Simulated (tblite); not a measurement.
Run report: C5H10Si2, geometry relaxation (part 1 of 4)

- system: C5H10Si2, SMILES [SiH3]CC1=CC=C[SiH2]1
- method: GFN2-xTB geometry optimisation, gas phase (tblite 0.8.0)

It belongs to a series of runs on one base structure; here: H on C replaced by CH2SiH3.

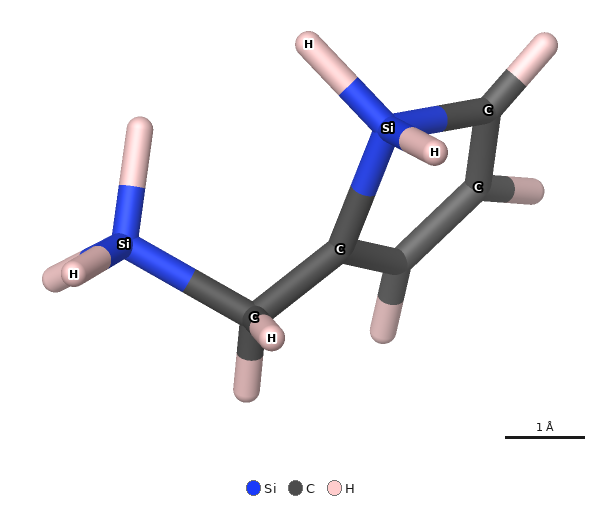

**Figure 1.** The input geometry (stick view, seen at a tilt). Bond lengths as drawn: C–C 1.31 to 1.47 Å, C–H 1.09 to 1.12 Å, C–Si 1.85 to 1.89 Å and H–Si 1.45 to 1.48 Å.

**Results in brief**

- outcome: converged
- total energy: −522.3539 eV
- hardware: 1 CPU thread, shared host
- wall time: 5.6 s (CPU time 3.2 s; the host was busy)
- peak memory: 0.18 GiB

**Input**
```
{"job": {"kind": "relax", "xc": "GFN2-xTB", "basis": "xTB"}, "charge": 0, "multiplicity": 1}
Si     2.557300     0.347600     0.044500
C      1.181900    -0.430200    -0.996100
C     -0.132100    -0.325100    -0.339400
C     -0.939300    -1.295500     0.013700
C     -2.162500    -0.957700     0.627100
C     -2.425000     0.326100     0.767900
Si    -0.988600     1.282700     0.095200
H      3.378200    -0.738100     0.636500
H      2.012000     1.181400     1.116100
H      3.406400     1.119600    -0.863700
H      1.413300    -1.474600    -1.263900
H      1.143100     0.200700    -1.910400
H     -0.623300    -2.357000    -0.143600
H     -2.907400    -1.707100     0.964100
H     -3.314800     0.769700     1.211700
H     -0.266800     2.031000     1.124500
H     -1.339500     2.038600    -1.094200
```

The first line tells a small driver script what to run in tblite; the rest is the geometry in Å.

Launched with:
```bash
OMP_NUM_THREADS=1 python <driver script> task.json out
```

**The program's output**
```
step      E/eV     max force
  0    -522.03013    3.191
  1    -522.15613    1.370
  2    -522.19705    0.329
  3    -522.21073    0.269
  4    -522.23192    0.305
  5    -522.24088    0.280
  6    -522.24837    0.182
  7    -522.25381    0.206
  8    -522.25895    0.235
  9    -522.26307    0.159
 10    -522.26605    0.127
 11    -522.26789    0.114
 12    -522.26932    0.103
 13    -522.27073    0.089
 14    -522.27219    0.085
 15    -522.27370    0.089
 16    -522.27518    0.114
 17    -522.27658    0.102
 18    -522.27789    0.084
 19    -522.27908    0.088
 20    -522.28022    0.075
 21    -522.28139    0.102
 22    -522.28263    0.088
 23    -522.28385    0.076
 24    -522.28493    0.070
 25    -522.28584    0.082
 26    -522.28665    0.094
 27    -522.28737    0.092
 28    -522.28799    0.082
 29    -522.28859    0.073
 30    -522.28927    0.074
 31    -522.29002    0.072
 32    -522.29073    0.058
 33    -522.29136    0.070
 34    -522.29200    0.079
 35    -522.29286    0.077
 36    -522.29395    0.090
 37    -522.29517    0.086
 38    -522.29653    0.104
 39    -522.29815    0.126
 40    -522.30008    0.128
 41    -522.30210    0.103
 42    -522.30387    0.102
 43    -522.30544    0.115
 44    -522.30734    0.118
 45    -522.30970    0.119
 46    -522.31172    0.118
 47    -522.31300    0.110
 48    -522.31388    0.112
 49    -522.31465    0.137
 50    -522.31590    0.106
 51    -522.31838    0.064
 52    -522.31972    0.085
 53    -522.32089    0.102
 54    -522.32191    0.092
 55    -522.32360    0.082
 56    -522.32508    0.088
 57    -522.32724    0.106
 58    -522.32977    0.114
 59    -522.33228    0.120
 60    -522.33409    0.114
 61    -522.33465    0.123
 62    -522.33641    0.100
 63    -522.33745    0.084
 64    -522.33883    0.063
 65    -522.33971    0.063
 66    -522.34049    0.055
 67    -522.34105    0.051
 68    -522.34153    0.047
 69    -522.34198    0.048
 70    -522.34246    0.054
 71    -522.34305    0.053
 72    -522.34373    0.067
 73    -522.34435    0.047
 74    -522.34479    0.044
 75    -522.34518    0.045
 76    -522.34571    0.053
 77    -522.34643    0.067
 78    -522.34711    0.055
 79    -522.34758    0.058
 80    -522.34790    0.058
 81    -522.34821    0.046
 82    -522.34853    0.037
 83    -522.34876    0.029
 84    -522.34891    0.027
 85    -522.34903    0.024
 86    -522.34917    0.026
 87    -522.34931    0.028
 88    -522.34940    0.022
 89    -522.34945    0.014
 90    -522.34949    0.011
 91    -522.34952    0.017
 92    -522.34957    0.018
 93    -522.34962    0.015
 94    -522.34968    0.018
 95    -522.34974    0.020
 96    -522.34982    0.022
 97    -522.34990    0.023
 98    -522.34999    0.022
 99    -522.35007    0.020
100    -522.35014    0.023
101    -522.35021    0.023
102    -522.35030    0.022
103    -522.35042    0.022
104    -522.35057    0.029
105    -522.35072    0.036
106    -522.35085    0.031
107    -522.35095    0.026
108    -522.35106    0.026
109    -522.35124    0.040
110    -522.35155    0.055
111    -522.35197    0.061
112    -522.35235    0.041
113    -522.35254    0.032
114    -522.35262    0.031
115    -522.35275    0.039
116    -522.35297    0.041
117    -522.35332    0.036
118    -522.35346    0.029
119    -522.35354    0.025
120    -522.35361    0.021
121    -522.35366    0.013
122    -522.35371    0.012
123    -522.35375    0.018
124    -522.35380    0.018
125    -522.35383    0.017
126    -522.35385    0.009
```

**Trajectory as extended XYZ (Å, eV, eV/Å), 48 of the 127 frames kept, from step=0 to step=126**
```
17
Properties=species:S:1:pos:R:3:forces:R:3 step=0 energy=-522.03013
Si    2.5573    0.3476    0.0445    0.6530  -0.3520   0.3870
C     1.1819   -0.4302   -0.9961   -0.0630   0.1330  -0.5800
C    -0.1321   -0.3251   -0.3394    0.8660   1.3970  -0.5270
C    -0.9393   -1.2955    0.0137    0.8350  -3.0690  -0.2610
C    -2.1625   -0.9577    0.6271   -2.0670  -1.2960   0.8750
C    -2.4250    0.3261    0.7679   -0.6880   1.5870   0.4260
Si   -0.9886    1.2827    0.0952    0.2340   0.7400   0.0260
H     3.3782   -0.7381    0.6365   -0.1710   0.2410  -0.0640
H     2.0120    1.1814    1.1161    0.1120  -0.0080  -0.0620
H     3.4064    1.1196   -0.8637    0.0440   0.0860   0.0430
H     1.4133   -1.4746   -1.2639   -0.0720   0.3920  -0.0530
H     1.1431    0.2007   -1.9104   -0.0170  -0.5880   0.2210
H    -0.6233   -2.3570   -0.1436   -0.5350   0.6990   0.2070
H    -2.9074   -1.7071    0.9641    0.7170   0.1660  -0.3100
H    -3.3148    0.7697    1.2117    0.2020  -0.4660  -0.1160
H    -0.2668    2.0310    1.1245   -0.0620   0.1190  -0.0490
H    -1.3395    2.0386   -1.0942    0.0140   0.2210  -0.1620
17
Properties=species:S:1:pos:R:3:forces:R:3 step=3 energy=-522.21073
Si    2.5767    0.3375    0.0537    0.1190  -0.0390  -0.0080
C     1.1854   -0.4234   -1.0071   -0.0240   0.0830   0.1080
C    -0.1316   -0.3147   -0.3454    0.0260   0.1250  -0.0880
C    -0.9258   -1.3288    0.0147   -0.0440  -0.2230   0.1170
C    -2.1912   -0.9654    0.6374   -0.0980  -0.1250   0.0230
C    -2.4315    0.3427    0.7741   -0.0550   0.1220   0.0700
Si   -0.9853    1.3032    0.0956   -0.0310   0.1240  -0.0380
H     3.3752   -0.7335    0.6369    0.0720  -0.0770   0.0980
H     2.0177    1.1803    1.1132    0.1310  -0.0330  -0.0560
H     3.4087    1.1231   -0.8611    0.0680   0.0580   0.0670
H     1.4107   -1.4620   -1.2676   -0.0170   0.1300  -0.0810
H     1.1437    0.1829   -1.9120    0.0150  -0.1730  -0.2050
H    -0.6350   -2.3600   -0.1400   -0.2000  -0.0790   0.0770
H    -2.8986   -1.7175    0.9606    0.1200  -0.1530  -0.0530
H    -3.3199    0.7588    1.2135   -0.1200  -0.1640   0.0440
H    -0.2673    2.0394    1.1251    0.0140   0.2070   0.0380
H    -1.3388    2.0496   -1.1017    0.0250   0.2180  -0.1130
17
Properties=species:S:1:pos:R:3:forces:R:3 step=5 energy=-522.24088
Si    2.5947    0.3301    0.0557   -0.1080   0.0420  -0.1200
C     1.1869   -0.4122   -1.0032   -0.1260  -0.0270  -0.0280
C    -0.1414   -0.3147   -0.3497    0.0990   0.1690   0.0060
C    -0.9268   -1.3343    0.0269    0.0290  -0.1390  -0.0890
C    -2.1975   -0.9659    0.6375   -0.0420  -0.0900   0.0940
C    -2.4344    0.3464    0.7803   -0.0850  -0.0770   0.0250
Si   -0.9883    1.3215    0.0927   -0.1010  -0.1200  -0.0200
H     3.3812   -0.7394    0.6465    0.1210  -0.1390   0.1020
H     2.0323    1.1769    1.1070    0.1070  -0.0090   0.0030
H     3.4164    1.1299   -0.8537    0.1040   0.0350   0.0420
H     1.4080   -1.4458   -1.2761    0.0270  -0.0460   0.0280
H     1.1457    0.1604   -1.9316    0.0060   0.0060  -0.0540
H    -0.6551   -2.3778   -0.1327   -0.1590   0.1980   0.1170
H    -2.8902   -1.7409    0.9571    0.1400   0.0920  -0.0710
H    -3.3361    0.7412    1.2199   -0.0080  -0.1100  -0.0080
H    -0.2665    2.0622    1.1283   -0.0600   0.1120  -0.0830
H    -1.3359    2.0744   -1.1146    0.0560   0.1040   0.0570
17
Properties=species:S:1:pos:R:3:forces:R:3 step=8 energy=-522.25895
Si    2.5997    0.3234    0.0462    0.0760  -0.0990   0.0270
C     1.1787   -0.4080   -1.0084    0.0950  -0.0330  -0.0880
C    -0.1439   -0.3065   -0.3496   -0.0460  -0.0790   0.0030
C    -0.9275   -1.3327    0.0266    0.0040   0.2340  -0.0230
C    -2.1954   -0.9711    0.6432    0.0810   0.0640  -0.0260
C    -2.4442    0.3381    0.7855    0.0010  -0.0120  -0.0340
Si   -1.0030    1.3236    0.0907   -0.0510   0.0350   0.0410
H     3.3944   -0.7534    0.6607   -0.0830   0.0970  -0.0860
H     2.0552    1.1740    1.1038    0.0620  -0.0110   0.0080
H     3.4345    1.1377   -0.8435    0.0550  -0.0420   0.0400
H     1.4081   -1.4414   -1.2766   -0.0300  -0.0850   0.0670
H     1.1468    0.1470   -1.9497   -0.0330   0.0640   0.0290
H    -0.6828   -2.3753   -0.1160    0.0640  -0.0360  -0.0030
H    -2.8744   -1.7521    0.9499   -0.0490  -0.0610   0.0460
H    -3.3503    0.7169    1.2244   -0.0530  -0.0350   0.0220
H    -0.2762    2.0892    1.1167   -0.1270  -0.0020  -0.1480
H    -1.3268    2.1026   -1.1139    0.0320   0.0000   0.1270
17
Properties=species:S:1:pos:R:3:forces:R:3 step=11 energy=-522.26789
Si    2.6054    0.3146    0.0414    0.0030   0.0570  -0.0070
C     1.1814   -0.4106   -1.0167    0.0170   0.0110   0.0600
C    -0.1417   -0.3009   -0.3523    0.0150   0.0290  -0.0430
C    -0.9274   -1.3218    0.0230    0.0210  -0.0810   0.0370
C    -2.1912   -0.9711    0.6457   -0.0690  -0.0260  -0.0200
C    -2.4520    0.3344    0.7852   -0.0460   0.0470   0.0080
Si   -1.0156    1.3232    0.0923    0.0170  -0.0150  -0.0360
H     3.3941   -0.7534    0.6591   -0.0120  -0.0270  -0.0400
H     2.0735    1.1706    1.1031    0.0310  -0.0260  -0.0100
H     3.4501    1.1354   -0.8339    0.0360  -0.0630   0.0190
H     1.4049   -1.4506   -1.2693   -0.0470  -0.0030   0.0000
H     1.1440    0.1494   -1.9547    0.0090  -0.0100   0.0150
H    -0.6887   -2.3694   -0.1078    0.1050   0.0120  -0.0440
H    -2.8683   -1.7585    0.9502    0.0200  -0.0020   0.0310
H    -3.3613    0.7014    1.2280   -0.0380  -0.0030   0.0150
H    -0.2947    2.1031    1.0959   -0.0240   0.0600   0.0270
H    -1.3196    2.1161   -1.0989   -0.0370   0.0380  -0.0120
17
Properties=species:S:1:pos:R:3:forces:R:3 step=13 energy=-522.27073
Si    2.6093    0.3145    0.0402   -0.0430   0.0180  -0.0240
C     1.1848   -0.4104   -1.0158   -0.0740  -0.0020   0.0200
C    -0.1418   -0.2989   -0.3560   -0.0220   0.0000   0.0390
C    -0.9256   -1.3211    0.0250    0.0100  -0.0260  -0.0070
C    -2.1941   -0.9707    0.6442    0.0010  -0.0290  -0.0070
C    -2.4573    0.3355    0.7852   -0.0190  -0.0460  -0.0100
Si   -1.0187    1.3236    0.0905   -0.0110  -0.0200  -0.0160
H     3.3920   -0.7545    0.6545    0.0290  -0.0840  -0.0060
H     2.0823    1.1675    1.1021   -0.0020   0.0160   0.0310
H     3.4587    1.1296   -0.8291    0.0680  -0.0190  -0.0320
H     1.3998   -1.4535   -1.2667   -0.0170   0.0360   0.0000
H     1.1437    0.1489   -1.9551    0.0350  -0.0290   0.0280
H    -0.6816   -2.3684   -0.1088    0.0720   0.0500  -0.0170
H    -2.8657   -1.7627    0.9534    0.0300   0.0390   0.0100
H    -3.3691    0.6959    1.2309    0.0010   0.0090  -0.0110
H    -0.3036    2.1127    1.0904   -0.0080   0.0480   0.0460
H    -1.3201    2.1240   -1.0947   -0.0500   0.0380  -0.0450
17
Properties=species:S:1:pos:R:3:forces:R:3 step=16 energy=-522.27518
Si    2.6118    0.3140    0.0362    0.0400  -0.0670   0.0330
C     1.1809   -0.4100   -1.0117   -0.0130   0.0200  -0.0090
C    -0.1453   -0.2945   -0.3559   -0.0270   0.0390   0.0570
C    -0.9228   -1.3205    0.0270   -0.0180   0.0650  -0.0300
C    -2.1961   -0.9739    0.6413    0.0640   0.0060   0.0320
C    -2.4675    0.3314    0.7823    0.0520  -0.0360  -0.0420
Si   -1.0270    1.3248    0.0866   -0.0610   0.0910   0.0320
H     3.3911   -0.7671    0.6444   -0.0130  -0.0310  -0.0250
H     2.0968    1.1651    1.1054   -0.0130   0.0230   0.0170
H     3.4828    1.1164   -0.8261    0.0160  -0.0240  -0.0310
H     1.3890   -1.4542   -1.2617    0.0110   0.0170   0.0120
H     1.1478    0.1450   -1.9524    0.0070   0.0030  -0.0120
H    -0.6590   -2.3609   -0.1125    0.0050  -0.0060   0.0190
H    -2.8588   -1.7659    0.9609   -0.0250  -0.0290   0.0080
H    -3.3806    0.6874    1.2330    0.0560  -0.0100  -0.0490
H    -0.3217    2.1338    1.0859   -0.0400  -0.0350  -0.0040
H    -1.3285    2.1413   -1.0926   -0.0410  -0.0280  -0.0080
17
Properties=species:S:1:pos:R:3:forces:R:3 step=19 energy=-522.27908
Si    2.6175    0.3075    0.0368    0.0260   0.0170   0.0170
C     1.1755   -0.4061   -1.0075    0.0670   0.0500   0.0150
C    -0.1494   -0.2825   -0.3492    0.0510   0.0520  -0.0490
C    -0.9208   -1.3155    0.0247    0.0440   0.0020   0.0260
C    -2.1916   -0.9790    0.6439   -0.0190  -0.0160   0.0160
C    -2.4702    0.3248    0.7749   -0.0020   0.0340   0.0140
Si   -1.0418    1.3359    0.0861    0.0050  -0.0090  -0.0250
H     3.3893   -0.7849    0.6327   -0.0130  -0.0310   0.0010
H     2.1070    1.1654    1.1096    0.0260  -0.0330  -0.0530
H     3.5044    1.0996   -0.8279   -0.0570  -0.0630   0.0240
H     1.3809   -1.4517   -1.2554   -0.0110   0.0190   0.0290
H     1.1523    0.1429   -1.9511   -0.0270   0.0360  -0.0190
H    -0.6383   -2.3522   -0.1134   -0.0410   0.0190   0.0200
H    -2.8547   -1.7702    0.9681    0.0160  -0.0200  -0.0060
H    -3.3815    0.6796    1.2270   -0.0010  -0.0090  -0.0230
H    -0.3419    2.1470    1.0842   -0.0210  -0.0140   0.0290
H    -1.3435    2.1512   -1.0934   -0.0440  -0.0320  -0.0130
17
Properties=species:S:1:pos:R:3:forces:R:3 step=21 energy=-522.28139
Si    2.6243    0.3029    0.0391   -0.0250  -0.0050  -0.0160
C     1.1778   -0.3990   -1.0049    0.0020   0.0210  -0.0190
C    -0.1489   -0.2717   -0.3482    0.0340  -0.0230  -0.0340
C    -0.9162   -1.3095    0.0252    0.0460   0.0070   0.0450
C    -2.1887   -0.9819    0.6470   -0.0010   0.0130  -0.0280
C    -2.4710    0.3221    0.7711   -0.0310  -0.0030   0.0350
Si   -1.0511    1.3435    0.0844    0.0540  -0.0780  -0.0370
H     3.3871   -0.7984    0.6260    0.0030  -0.0460   0.0280
H     2.1156    1.1632    1.1078    0.0210  -0.0130  -0.0170
H     3.5130    1.0847   -0.8273   -0.0160  -0.0230  -0.0050
H     1.3754   -1.4478   -1.2491   -0.0030   0.0400   0.0260
H     1.1527    0.1443   -1.9526   -0.0040   0.0380   0.0100
H    -0.6306   -2.3463   -0.1114   -0.0250   0.0440   0.0120
H    -2.8511   -1.7757    0.9718    0.0630   0.0240  -0.0200
H    -3.3823    0.6736    1.2212   -0.0620   0.0160   0.0090
H    -0.3565    2.1535    1.0852   -0.0090   0.0040   0.0410
H    -1.3564    2.1546   -1.0952   -0.0480  -0.0160  -0.0290
17
Properties=species:S:1:pos:R:3:forces:R:3 step=24 energy=-522.28493
Si    2.6331    0.2922    0.0409    0.0010  -0.0530  -0.0090
C     1.1808   -0.3856   -1.0038   -0.0460  -0.0220  -0.0330
C    -0.1448   -0.2572   -0.3497   -0.0330  -0.0320   0.0370
C    -0.9041   -1.2979    0.0322   -0.0240   0.0110   0.0120
C    -2.1828   -0.9833    0.6480    0.0270   0.0640  -0.0070
C    -2.4764    0.3182    0.7688   -0.0070   0.0270   0.0040
Si   -1.0606    1.3476    0.0778   -0.0080   0.0190   0.0220
H     3.3826   -0.8261    0.6179   -0.0200  -0.0080   0.0310
H     2.1332    1.1585    1.1042    0.0070   0.0170   0.0380
H     3.5276    1.0570   -0.8279    0.0380   0.0230  -0.0400
H     1.3665   -1.4375   -1.2359    0.0360  -0.0050  -0.0460
H     1.1536    0.1528   -1.9537    0.0310   0.0360   0.0040
H    -0.6184   -2.3320   -0.1067    0.0290  -0.0260   0.0130
H    -2.8363   -1.7824    0.9755    0.0510   0.0070  -0.0230
H    -3.3930    0.6653    1.2129   -0.0440   0.0080   0.0050
H    -0.3838    2.1646    1.0901   -0.0180  -0.0250  -0.0150
H    -1.3844    2.1576   -1.1005   -0.0210  -0.0400   0.0060
```

Hardware: one thread of Intel Xeon at 2.5 GHz. The machine was shared with other jobs.
